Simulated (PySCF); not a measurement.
# C₄H₆ClFO: a tour of settings, part 2 of 2

PySCF 2.14.0. Atoms count from 0.

### Step 6. Spin-spin couplings: BP86/6-31++G**

What the job is given:

```
{"job": {"kind": "j", "xc": "BP86", "basis": "6-31++G**"}, "charge": 0, "multiplicity": 1}
O      0.571726     2.337101    -0.207798
C     -0.230441     1.557330     0.215228
C      0.006627     0.069333     0.385415
C     -1.140983    -0.717944    -0.258934
F     -2.322789    -0.422133     0.366037
C      1.357486    -0.331332    -0.191740
Cl     1.742842    -2.027587     0.195983
H     -1.242897     1.869314     0.526761
H     -0.017231    -0.134539     1.463594
H     -1.260627    -0.457860    -1.315952
H     -0.978091    -1.794518    -0.149683
H      1.361979    -0.234983    -1.277624
H      2.148010     0.288303     0.230985
```

Method: BP86/6-31++G** indirect spin-spin coupling, non-relativistic, gas phase.

Output:

```text
coarse grid: 11864 points
cycle   1  E = -791.2470712796  dE =  7.760e-01  |g| = 8.262e-01  |ddm| = 4.095e+00
cycle   2  E = -790.3574953627  dE =  8.896e-01  |g| = 2.186e+00  |ddm| = 6.103e+00
cycle   3  E = -791.3675212624  dE = -1.010e+00  |g| = 2.780e-01  |ddm| = 5.099e+00
cycle   4  E = -791.3824017363  dE = -1.488e-02  |g| = 1.287e-01  |ddm| = 7.892e-01
cycle   5  E = -791.3851215402  dE = -2.720e-03  |g| = 3.926e-02  |ddm| = 2.015e-01
cycle   6  E = -791.3854104492  dE = -2.889e-04  |g| = 1.090e-02  |ddm| = 7.256e-02
cycle   7  E = -791.3854361135  dE = -2.566e-05  |g| = 2.817e-03  |ddm| = 3.136e-02
cycle   8  E = -791.3854380882  dE = -1.975e-06  |g| = 7.127e-04  |ddm| = 9.152e-03
final grid: 111624 points
cycle   9  E = -791.3168120679  dE = -3.207e-05  |g| = 9.625e-03  |ddm| = 1.268e-01
cycle  10  E = -791.3167070060  dE =  1.051e-04  |g| = 2.468e-02  |ddm| = 3.545e-02
cycle  11  E = -791.3168286577  dE = -1.217e-04  |g| = 3.465e-03  |ddm| = 2.920e-02
cycle  12  E = -791.3168313630  dE = -2.705e-06  |g| = 7.031e-04  |ddm| = 4.659e-03
cycle  13  E = -791.3168314361  dE = -7.308e-08  |g| = 1.724e-04  |ddm| = 2.244e-03
cycle  14  E = -791.3168314423  dE = -6.206e-09  |g| = 3.571e-05  |ddm| = 3.598e-04
cycle  15  E = -791.3168314426  dE = -2.935e-10  |g| = 9.619e-06  |ddm| = 1.425e-04
converged SCF energy = -791.3168314426

Indirect spin-spin couplings (Hz)
  i      j    bonds     total        FC       PSO       DSO        SD
  0 O    1 C    1     17.580     0.332    17.325    -0.076         -
  0 O    2 C    2      0.874    -1.038     1.892     0.020         -
  0 O    3 C    3     -0.713    -0.735    -0.008     0.031         -
  0 O    4 F    4      1.335    -0.028     0.977     0.142     0.243
  0 O    5 C    3     -1.307    -1.421     0.136    -0.022         -
  0 O    7 H    2     -1.638    -4.919     2.916     0.365         -
  0 O    8 H    3     -1.792    -2.237     0.241     0.203         -
  0 O   10 H    4     -0.302    -0.441    -0.070     0.209         -
  1 C    2 C    1     47.556    49.098    -1.861     0.318         -
  1 C    3 C    2     -1.390    -1.307    -0.167     0.084         -
  1 C    4 F    3      2.805     3.974    -1.198     0.178    -0.149
  1 C    5 C    2      0.393     0.387    -0.056     0.063         -
  1 C    7 H    1    178.254   178.154    -1.077     1.177         -
  1 C    8 H    2     -3.023    -3.075    -0.146     0.198         -
  1 C    9 H    3      2.559     2.350    -0.042     0.251         -
  1 C   10 H    3      6.253     6.331     0.244    -0.322         -
  1 C   11 H    3      0.627     0.651    -0.102     0.078         -
  1 C   12 H    3      1.190     1.293    -0.228     0.124         -
  2 C    3 C    1     50.303    50.755    -0.763     0.311         -
  2 C    4 F    2     11.488    11.792    -1.280     0.101     0.875
  2 C    5 C    1     49.772    50.291    -0.819     0.301         -
  2 C    7 H    2     23.476    23.693    -0.238     0.021         -
  2 C    8 H    1    150.600   148.804     0.488     1.308         -
  2 C    9 H    2      1.614     1.600    -0.047     0.061         -
  2 C   10 H    2     -0.650    -0.701    -0.045     0.096         -
  2 C   11 H    2     -1.433    -1.546     0.025     0.088         -
  2 C   12 H    2     -1.480    -1.603     0.034     0.089         -
  3 C    4 F    1   -191.883  -230.898    22.409     0.868    15.738
  3 C    5 C    2      2.553     2.535    -0.057     0.075         -
  3 C    7 H    3      0.273     0.229    -0.082     0.126         -
  3 C    8 H    2     -5.943    -5.991    -0.075     0.123         -
  3 C    9 H    1    156.626   155.854    -0.382     1.154         -
  3 C   10 H    1    163.753   162.991    -0.404     1.166         -
  3 C   11 H    3      2.716     2.469    -0.001     0.248         -
  3 C   12 H    3      8.096     8.135     0.287    -0.326         -
  4 F    5 C    3      7.237     8.416    -1.387    -0.232     0.440
  4 F    7 H    4      0.908     1.061    -1.271     1.283    -0.165
  4 F    8 H    3      9.314     7.870     1.488     0.346    -0.390
  4 F    9 H    2     42.964    37.462     9.163    -0.887    -2.774
  4 F   10 H    2     38.779    34.379     8.122    -0.844    -2.879
  4 F   11 H    4     -1.621    -1.130     0.351    -0.958     0.116
  4 F   12 H    4      4.166     4.730     0.639    -1.264     0.061
  5 C    7 H    3      3.849     3.882     0.323    -0.356         -
  5 C    8 H    2     -4.898    -4.945    -0.035     0.083         -
  5 C    9 H    3      0.542     0.480    -0.066     0.127         -
  5 C   10 H    3      0.990     0.868    -0.046     0.168         -
  5 C   11 H    1    158.077   157.018    -0.025     1.084         -
  5 C   12 H    1    162.167   161.150    -0.050     1.067         -
  7 H    8 H    3     -0.400    -0.565     0.204    -0.040         -
  7 H   10 H    4     -0.826    -0.383     1.188    -1.631         -
  7 H   11 H    4     -0.713    -0.342     0.987    -1.358         -
  7 H   12 H    4     -0.798    -0.346     1.065    -1.517         -
  8 H    9 H    3      8.869     9.625     1.776    -2.532         -
  8 H   10 H    3      5.340     5.083     0.128     0.129         -
  8 H   11 H    3      8.604     9.318     1.739    -2.453         -
  8 H   12 H    3      2.831     2.585     0.199     0.047         -
  9 H   10 H    2     -9.095    -8.831     1.503    -1.768         -
  9 H   11 H    4      0.510    -0.188    -0.988     1.686         -
  9 H   12 H    4     -0.787    -0.448     0.971    -1.309         -
 10 H   12 H    4     -0.963    -0.462     1.036    -1.537         -
 11 H   12 H    2    -12.431   -12.425     1.656    -1.662         -
```

Wall time 29 s (1 thread, shared host).

This basis has no tight s functions, so the Fermi-contact terms are rough.

A choice of the couplings up to four bonds, sorted by the number of bonds; isotopes 13C, 19F, 1H, 17O:

| pair | bonds | J (Hz) | Fermi contact (Hz) | dihedral (°) |
| --- | --- | --- | --- | --- |
| C3–F4 | 1 | -191.9 | -230.9 | – |
| C1–H7 | 1 | 178.3 | 178.2 | – |
| C3–H10 | 1 | 163.8 | 163.0 | – |
| C5–H12 | 1 | 162.2 | 161.2 | – |
| C5–H11 | 1 | 158.1 | 157.0 | – |
| C3–H9 | 1 | 156.6 | 155.9 | – |
| C2–H8 | 1 | 150.6 | 148.8 | – |
| C2–C3 | 1 | 50.3 | 50.8 | – |
| C2–C5 | 1 | 49.8 | 50.3 | – |
| F4–H9 | 2 | 43.0 | 37.5 | – |
| F4–H10 | 2 | 38.8 | 34.4 | – |
| C2–H7 | 2 | 23.5 | 23.7 | – |
| H11–H12 | 2 | -12.4 | -12.4 | – |
| C2–F4 | 2 | 11.5 | 11.8 | – |
| H9–H10 | 2 | -9.1 | -8.8 | – |
| C3–H8 | 2 | -5.9 | -6.0 | – |
| C5–H8 | 2 | -4.9 | -4.9 | – |
| C1–H8 | 2 | -3.0 | -3.1 | – |
| F4–H8 | 3 | 9.3 | 7.9 | 54 |
| H8–H9 | 3 | 8.9 | 9.6 | 172 |
| H8–H11 | 3 | 8.6 | 9.3 | 174 |
| C3–H12 | 3 | 8.1 | 8.1 | 176 |
| F4–C5 | 3 | 7.2 | 8.4 | 175 |
| C1–H10 | 3 | 6.3 | 6.3 | 180 |
| H8–H10 | 3 | 5.3 | 5.1 | -65 |
| C5–H7 | 3 | 3.8 | 3.9 | 174 |
| H8–H12 | 3 | 2.8 | 2.6 | -65 |
| F4–H12 | 4 | 4.2 | 4.7 | – |
| F4–H11 | 4 | -1.6 | -1.1 | – |
| O0–F4 | 4 | 1.3 | 0.0 | – |

The spin-dipole term was solved for some atoms only; pairs without it lack that part.

The response was solved for the nuclei of C, F, H alone, so couplings that need other nuclei can be missing.

Quadrupole couplings from the field gradients of the same density:

| atom | isotope | eQq/h (MHz) | η |
| --- | --- | --- | --- |
| Cl6 | 35Cl | -69.1 | 0.02 |
| O0 | 17O | 11.0 | 0.49 |

Joined with the shifts from before (PBE0/pcSseg-1, scaled to CDCl3), the couplings predict the line list below for 400 MHz. Couplings to quadrupolar nuclei are left out.

¹H NMR δ 9.73 (m, 1H), 5.39 (m, 1H), 4.44 (m, 1H), 4.01 (m, 1H), 3.06 (m, 1H), 2.81 (m, 1H).

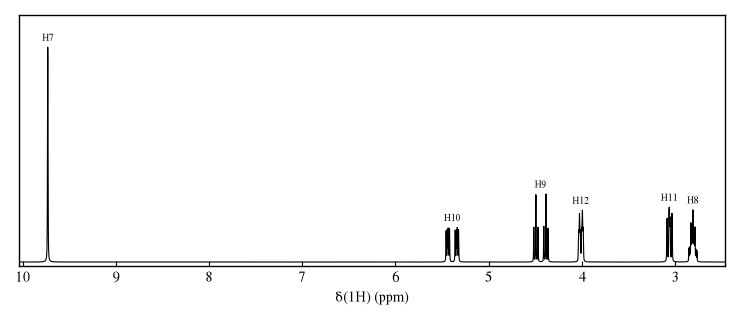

Simulated proton spectrum at 400 MHz, by exact diagonalisation of each spin system; lines 1.2 Hz wide, exchangeable protons uncoupled.

### Step 7. Comparing the runs: electronic excitations

Excitations and ground-state properties, with basis size and wall time:

| run | lowest singlet (eV) | brightest (eV) | f | gap (eV) | α (Å³) | μ (D) | functions | time |
| --- | --- | --- | --- | --- | --- | --- | --- | --- |
| PBE0/def2-SVPD | 4.25 | 7.56 | 0.015 | 6.59 | 9.69 | 0.74 | 201 | 31 s |
| KT2/Sadlej pVTZ | 4.14 | 5.22 | 0.002 | 4.01 | 10.41 | 0.67 | 230 | 51 s |

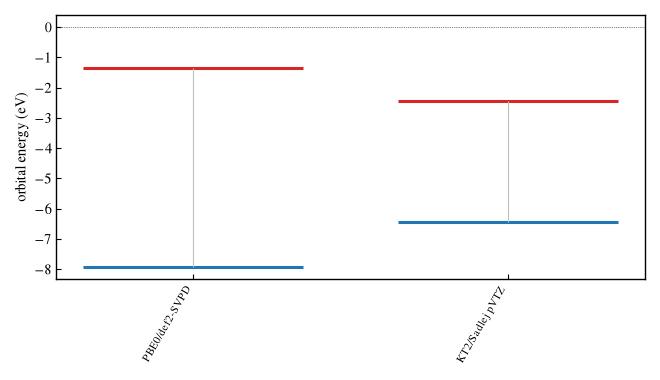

HOMO (blue) and LUMO (red) run by run.

### Step 8. What came out

What follows sums up all 2 parts.

| quantity | value |
| --- | --- |
| ¹³C shifts against TMS (PBE0/pcSseg-1) | 206.9, 85.4, 59.0, 44.9 ppm |
| ¹H shifts against TMS (PBE0/pcSseg-1) | 10.20, 5.60, 4.60, 4.14, 3.14, 2.87 ppm |
| ¹⁷O shifts against H2O (PBE0/pcSseg-1) | 697.0 ppm |
| ¹⁹F shifts against CFCl3 (PBE0/pcSseg-1) | -260.8 ppm |
| ³⁵Cl shifts against HCl (PBE0/pcSseg-1) | 56 ppm |
| surface potential, least and greatest | -1.26 V and 1.43 V |
| lowest singlet (PBE0/def2-SVPD) | 4.25 eV (291 nm), f = 0.000 |
| brightest single state of those computed | state 6, 7.56 eV, f = 0.015 |
| lowest triplet | 3.61 eV |
| largest coupling of the table (BP86/6-31++G**) | ¹J(C,F) C3–F4, -191.9 Hz |
| range of the lowest singlet | 4.14 to 4.25 eV |
| property runs in this session | 5, of which 1 failed and 0 gave unsound results |

Single values in the summary come from the first run of each kind that ended normally (PBE0/pcSseg-1; PBE0/def2-SVPD; BP86/6-31++G**), which need not be the best level. The most deshielded carbon is C1 (aldehyde carbonyl carbon), at 206.9 ppm: low-lying n→π* states of the double bond to the heteroatom give a large paramagnetic term (-267 ppm). H7 (hydrogen on an aldehyde carbonyl carbon) lies farthest downfield among hydrogen, at 10.20 ppm; deshielded by the polar, anisotropic C=O bond. At PBE0/pcSseg-1: The largest span, 1428 ppm, is at O0, where the paramagnetic term is -760 ppm. At PBE0/pcSseg-1, counted by nearest atom on the grid, the HOMO lies on O0 56 %; H7 14 %, the LUMO on C1 42 %; O0 32 %. The lowest singlet, at 4.25 eV, is HOMO→LUMO 0.97 and is dark; of the 6 states computed, the strongest absorption comes from state 6 at 7.56 eV (the last computed, so partners may be missing). The lowest triplet lies 0.65 eV below the lowest singlet (triplets in Tamm-Dancoff, singlets in full TDDFT). In the run at BP86/6-31++G**, the largest coupling of the table is C3–F4, -191.9 Hz, of which the Fermi-contact term gives -230.9 Hz. Couplings across rotatable bonds belong to this one conformer; where others are populated, the observed values are averages. The lowest singlet runs from 4.14 eV (KT2/Sadlej pVTZ) to 4.25 eV (PBE0/def2-SVPD), while the orbital gap spans 4.01 to 6.59 eV. The lowest state need not be the same one in every run. The runs solved for a few states only, so the brightest column depends on that window. Couplings from bases without tight functions are rough.
